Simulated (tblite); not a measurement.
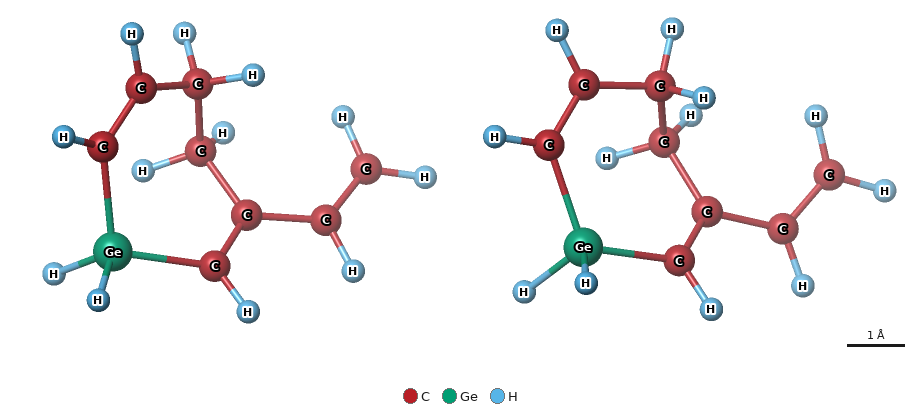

Two geometries of C$_{8}$H$_{12}$Ge, drawn at one scale. One is the start of a relaxation, the other its converged end. Style: ball-and-stick. Shown at a tilt.

Level of theory: tblite 0.8.0, GFN2-xTB geometry optimisation, gas phase. 

Which one is relaxed?

Answer. The left one is the relaxed one. After 137 geometry steps the energy has fallen by 5.29 kcal/mol. The largest move after the best rigid fit is that of an H atom, 0.83 Å. By element the largest moves are H 0.83 Å, C 0.36 Å, Ge 0.32 Å. Among the contacts that change: Ge–H 1.557 → 1.510 Å, C–C 1.497 → 1.455 Å, C–Ge 1.928 → 1.949 Å, C–H 1.111 → 1.094 Å. Bond angles that change, for instance: C–Ge–C 115.6° → 107.6°, C–Ge–H 107.2° → 113.1°, C–C–H 117.2° → 112.2°. Among other motions, torsion angles change about C–C by about 40°, C–Ge by about 25°, C–C by about 20°. Cost: 2 s on 1 thread of Arm Neoverse N1 (shared host).
